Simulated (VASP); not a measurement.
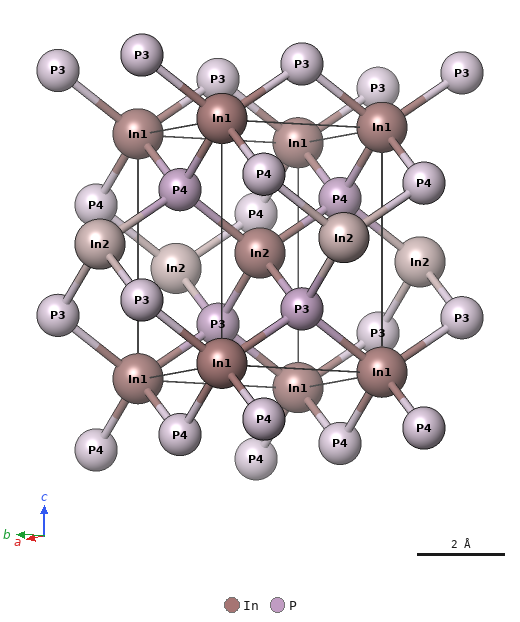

**Figure 1.** The input geometry (ball-and-stick view of the cell of the calculation, set on other vectors, seen at an oblique angle; neighbours outside the cell are drawn fainter; atoms are numbered from 1 in the order of the input). Near neighbours in the crystal (not all of them lie inside the picture): In has 4 P at 2.49 to 2.51 Å; P has 4 In at 2.49 to 2.51 Å.

## Band-structure run of InP (part 1 of 2)

System: InP (4 atoms in the cell).
Method: Kohn-Sham DFT of a periodic cell, LDA, VASP PAW LDA potentials, recommended, no spin polarisation (VASP 6.6.1).

The structure was built on a prototype by a generator; it need not be a known phase.

INCAR
```
SYSTEM = InP
  PREC = Accurate
  ENCUT = 520
  EDIFF = 1E-6
  ISMEAR = 0
  SIGMA = 0.02
  LREAL = .False.
  LASPH = .True.
  NELM = 80
  ALGO = Normal
  ISIF = 2
  LWAVE = .False.
  LCHARG = .False.
  GGA = CA
```

KPOINTS
```
Automatic mesh
0
Gamma
  8 6 7
  0 0 0
```

KPOINTS_OPT
```
path GXSYGZURTZ,YT,UX,SR
10
line-mode
reciprocal
 0.0000000000  0.0000000000  0.0000000000  G
-0.5000000000  0.0000000000  0.0000000000  X

-0.5000000000  0.0000000000  0.0000000000  X
-0.5000000000  0.0000000000 -0.5000000000  S

-0.5000000000  0.0000000000 -0.5000000000  S
 0.0000000000  0.0000000000 -0.5000000000  Y

 0.0000000000  0.0000000000 -0.5000000000  Y
 0.0000000000  0.0000000000  0.0000000000  G

 0.0000000000  0.0000000000  0.0000000000  G
 0.0000000000 -0.5000000000  0.0000000000  Z

 0.0000000000 -0.5000000000  0.0000000000  Z
-0.5000000000 -0.5000000000  0.0000000000  U

-0.5000000000 -0.5000000000  0.0000000000  U
-0.5000000000 -0.5000000000 -0.5000000000  R

-0.5000000000 -0.5000000000 -0.5000000000  R
 0.0000000000 -0.5000000000 -0.5000000000  T

 0.0000000000 -0.5000000000 -0.5000000000  T
 0.0000000000 -0.5000000000  0.0000000000  Z

 0.0000000000  0.0000000000 -0.5000000000  Y
 0.0000000000 -0.5000000000 -0.5000000000  T

-0.5000000000 -0.5000000000  0.0000000000  U
-0.5000000000  0.0000000000  0.0000000000  X

-0.5000000000  0.0000000000 -0.5000000000  S
-0.5000000000 -0.5000000000 -0.5000000000  R
```

POSCAR
```
InP                                     
1.0
    4.0120019571      0.0000000000      0.0000000000
    0.0000000000      5.6738275800      0.0000000000
    0.0000000000      0.0000000000      4.2105164893
  In              P             
     2     2
Direct
     0.0000000000000000    0.0047321408571410    0.0000000000000000
     0.5000000000000000    0.5047321408571410    0.5000000000000000
     0.0000000000000000    0.2452678591428590    0.5000000000000000
     0.5000000000000000    0.7452678591428590    0.0000000000000000
```

Run on 1 thread of Intel Xeon (Sapphire Rapids), 64 GiB of memory available, shared host.

Launched with:
```bash
cat potpaw_LDA.64/In_d/POTCAR potpaw_LDA.64/P/POTCAR > POTCAR
mpirun -np 1 vasp_std > vasp.out
```

OSZICAR
```
N       E                     dE             d eps       ncg     rms          rms(c)
DAV:   1     0.299575215721E+03    0.29958E+03   -0.16907E+04  3520   0.189E+03
DAV:   2     0.104641649418E+02   -0.28911E+03   -0.28425E+03  3598   0.431E+02
DAV:   3    -0.189974984884E+02   -0.29462E+02   -0.29150E+02  4394   0.155E+02
DAV:   4    -0.201527681728E+02   -0.11553E+01   -0.11533E+01  4318   0.319E+01
DAV:   5    -0.202147501757E+02   -0.61982E-01   -0.61975E-01  5478   0.647E+00    0.898E+00
DAV:   6    -0.193826433748E+02    0.83211E+00   -0.17994E+00  4856   0.195E+01    0.512E+00
DAV:   7    -0.193001291140E+02    0.82514E-01   -0.67364E-01  5514   0.545E+00    0.165E+00
DAV:   8    -0.192879790276E+02    0.12150E-01   -0.88489E-02  5436   0.363E+00    0.741E-01
DAV:   9    -0.192869723344E+02    0.10067E-02   -0.14569E-02  4880   0.200E+00    0.266E-01
DAV:  10    -0.192865962210E+02    0.37611E-03   -0.16023E-03  5544   0.588E-01    0.115E-01
DAV:  11    -0.192866024202E+02   -0.61992E-05   -0.36923E-04  5510   0.181E-01    0.120E-01
DAV:  12    -0.192865990759E+02    0.33443E-05   -0.62546E-05  4770   0.575E-02    0.266E-02
DAV:  13    -0.192865983260E+02    0.74995E-06   -0.43199E-06  3518   0.196E-02
   1 F= -.19286598E+02 E0= -.19286598E+02  d E =-.245043E-19
       N       E                     dE             ncg
DAV:   1     0.125367471823E+05   -0.50169E+05     3520
DAV:   2    -0.103441288277E+05   -0.22881E+05     3604
DAV:   3    -0.126707563560E+05   -0.23266E+04     4282
DAV:   4    -0.127673485226E+05   -0.96592E+02     4290
DAV:   5    -0.127723656782E+05   -0.50172E+01     5512
DAV:   6    -0.127724301294E+05   -0.64451E-01     4356
DAV:   7    -0.127724333050E+05   -0.31756E-02     5466
DAV:   8    -0.127724333602E+05   -0.55149E-04     4260
DAV:   9    -0.127724333622E+05   -0.19748E-05     2854
DAV:  10    -0.127724333629E+05   -0.74053E-06     2696
       N       E                     dE             ncg
DAV:   1     0.387203905896E+05   -0.32118E+05     1760
DAV:   2     0.272936322290E+05   -0.11427E+05     1802
DAV:   3     0.260952275409E+05   -0.11984E+04     2170
DAV:   4     0.260475815579E+05   -0.47646E+02     2104
DAV:   5     0.260450175275E+05   -0.25640E+01     2786
DAV:   6     0.260449894244E+05   -0.28103E-01     2224
DAV:   7     0.260449877901E+05   -0.16343E-02     2784
DAV:   8     0.260449877618E+05   -0.28314E-04     2096
DAV:   9     0.260449877607E+05   -0.10693E-05     1426
DAV:  10     0.260449877603E+05   -0.40764E-06     1336
```

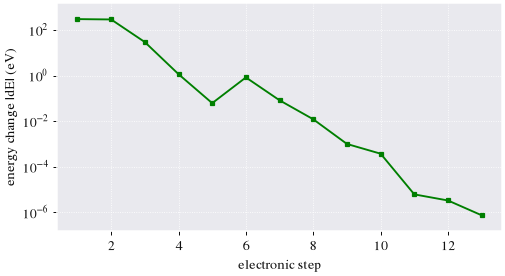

**Figure 2.** Convergence of the self-consistent field: energy change |dE| against the electronic step. It takes 13 electronic steps. The density is held fixed in the first few steps, and dE rises again when its update begins.

Parts of OUTCAR
```
SYSTEM = InP
   PREC = Accurate
   ENCUT = 520
   EDIFF = 1E-6
   ISMEAR = 0
   LREAL = .False.
   LASPH = .True.
   NELM = 80
   ISIF = 2
   GGA = CA

 ion  position               nearest neighbor table
   1  0.000  0.005  0.000-   4 2.49   4 2.49   3 2.51   3 2.51
   2  0.500  0.505  0.500-   3 2.49   3 2.49   4 2.51   4 2.51
   3  0.000  0.245  0.500-   2 2.49   2 2.49   1 2.51   1 2.51
   4  0.500  0.745  0.000-   1 2.49   1 2.49   2 2.51   2 2.51

  LATTYP: Found a simple orthorhombic cell.
 ALAT       =     4.0120019571
 B/A-ratio  =     1.0494801683
 C/A-ratio  =     1.4142135624

  Lattice vectors:

 A1 = (  -4.0120019571,   0.0000000000,   0.0000000000)
 A2 = (   0.0000000000,   0.0000000000,   4.2105164893)
 A3 = (   0.0000000000,   5.6738275800,   0.0000000000)

Analysis of symmetry for initial positions (statically):
=====================================================================
 Subroutine PRICEL returns following result:

  LATTYP: Found a body centered orthorhombic cell.
 ALAT       =     4.0120019571
 B/A-ratio  =     1.0494801683
 C/A-ratio  =     1.4142135624

  Lattice vectors:

 A1 = (   2.0060009785,   2.8369137900,   2.1052582446)
 A2 = (  -2.0060009785,   2.8369137900,  -2.1052582446)
 A3 = (  -2.0060009786,  -2.8369137900,   2.1052582446)

   2 primitive cells build up your supercell.

 Routine SETGRP: Setting up the symmetry group for a
 simple orthorhombic supercell.

 Subroutine GETGRP returns: Found  4 space group operations
 (whereof  4 operations were pure point group operations)
 out of a pool of  8 trial point group operations.

The static configuration has the point symmetry C_2v.

Analysis of symmetry for dynamics (positions and initial velocities):
=====================================================================
 Subroutine PRICEL returns following result:

  LATTYP: Found a body centered orthorhombic cell.
 ALAT       =     4.0120019571
 B/A-ratio  =     1.0494801683
 C/A-ratio  =     1.4142135624

  Lattice vectors:

 A1 = (   2.0060009785,   2.8369137900,   2.1052582446)
 A2 = (  -2.0060009785,   2.8369137900,  -2.1052582446)
 A3 = (  -2.0060009786,  -2.8369137900,   2.1052582446)

   2 primitive cells build up your supercell.

 Routine SETGRP: Setting up the symmetry group for a
 simple orthorhombic supercell.

 Subroutine GETGRP returns: Found  4 space group operations
 (whereof  4 operations were pure point group operations)
 out of a pool of  8 trial point group operations.

The dynamic configuration has the point symmetry C_2v.

 Subroutine INISYM returns: Found  4 space group operations
 (whereof  4 operations are pure point group operations),
 and found     2 'primitive' translations

----------------------------------------------------------------------------------------

                                     Primitive cell

  volume of cell :      47.9229

  direct lattice vectors                    reciprocal lattice vectors
     2.006000979  2.836913790  2.105258245    -0.000000000  0.176247865  0.237500554
    -2.006000979  2.836913790 -2.105258245    -0.249252122  0.176247865 -0.000000000
    -2.006000979 -2.836913790  2.105258245    -0.249252122 -0.000000000  0.237500554

  length of vectors
     4.062540099  4.062540099  4.062540099     0.295752977  0.305270258  0.344286412

  position of ions in fractional coordinates (direct lattice)
     0.004732141  0.004732141  1.000000000
     0.745267859  0.245267859  0.500000000

  ion indices of the primitive-cell ions
   primitive index   ion index
                 1           1
                 2           3

----------------------------------------------------------------------------------------

 KPOINTS: Automatic mesh

Automatic generation of k-mesh.
 Grid dimensions read from file:
 generate k-points for:    8    6    7

 Generating k-lattice:

  Cartesian coordinates                     Fractional coordinates (reciprocal lattice)
     0.031156515  0.000000000  0.000000000     0.125000000  0.000000000  0.000000000
     0.000000000  0.029374644  0.000000000     0.000000000  0.166666667  0.000000000
     0.000000000  0.000000000  0.033928651     0.000000000  0.000000000  0.142857143

  Length of vectors
     0.031156515  0.029374644  0.033928651

  Shift w.r.t. Gamma in fractional coordinates (k-lattice)
     0.000000000  0.000000000  0.000000000

 Subroutine IBZKPT returns following result:
 ===========================================

 Found     80 irreducible k-points:

 Following reciprocal coordinates:
            Coordinates               Weight
  0.000000  0.000000  0.000000      1.000000
  0.125000  0.000000  0.000000      2.000000
  0.250000  0.000000  0.000000      2.000000
  0.375000  0.000000  0.000000      2.000000
  0.500000  0.000000  0.000000      1.000000
  0.000000  0.166667  0.000000      2.000000
  0.125000  0.166667  0.000000      4.000000
  0.250000  0.166667  0.000000      4.000000
  0.375000  0.166667  0.000000      4.000000
  0.500000  0.166667  0.000000      2.000000
  0.000000  0.333333  0.000000      2.000000
  0.125000  0.333333  0.000000      4.000000
  0.250000  0.333333  0.000000      4.000000
  0.375000  0.333333  0.000000      4.000000
  0.500000  0.333333  0.000000      2.000000
  0.000000  0.500000  0.000000      1.000000
  0.125000  0.500000  0.000000      2.000000
  0.250000  0.500000  0.000000      2.000000
  0.375000  0.500000  0.000000      2.000000
  0.500000  0.500000  0.000000      1.000000
  0.000000  0.000000  0.142857      2.000000
  0.125000  0.000000  0.142857      4.000000
  0.250000  0.000000  0.142857      4.000000
  0.375000  0.000000  0.142857      4.000000
 [... further k-points ...]
```

The LDA band structure behind this (4 atoms in its input) needed 2.4 min of wall time on one MPI rank of Intel Xeon Platinum 8488C (Sapphire Rapids). The machine was shared, so the time is rough.
